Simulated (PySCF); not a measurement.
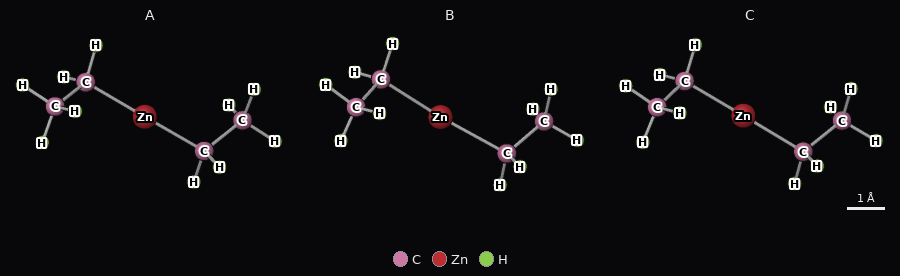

3 geometries from one relaxation of C4H10Zn, in shuffled order. A ball-and-stick model, seen at a tilt.

The start comes from GFN2-xTB. Its atoms were then displaced at random by about 0.01 Å.

The calculation used PBE0-D3(BJ)/def2-SVP geometry optimisation, gas phase in PySCF 2.14.0, density-fitted response routines. 

Q: Order the frames from highest to lowest energy.

A: B, C, A. They are steps 0, 1, 6, at +36.1 kJ/mol, +1.96 kJ/mol relative to the last. The largest move after the best rigid fit is that of an H atom, 0.29 Å. By element the largest moves are H 0.29 Å, Zn 0.23 Å, C 0.16 Å. Among the contacts that change: C–Zn 2.127 → 1.961 Å, C–Zn 2.063 → 1.961 Å, C–H 1.063 → 1.104 Å, C–C 1.497 → 1.528 Å. Bond angles that change, for instance: C–Zn–C 170.5° → 179.6°, C–C–Zn 110.4° → 115.8°, C–C–H 107.7° → 112.3°. The energy falls by 36.1 kJ/mol in 6 geometry steps. Cost: 56 s on 1 thread of Arm Neoverse V1, with other jobs on the host.
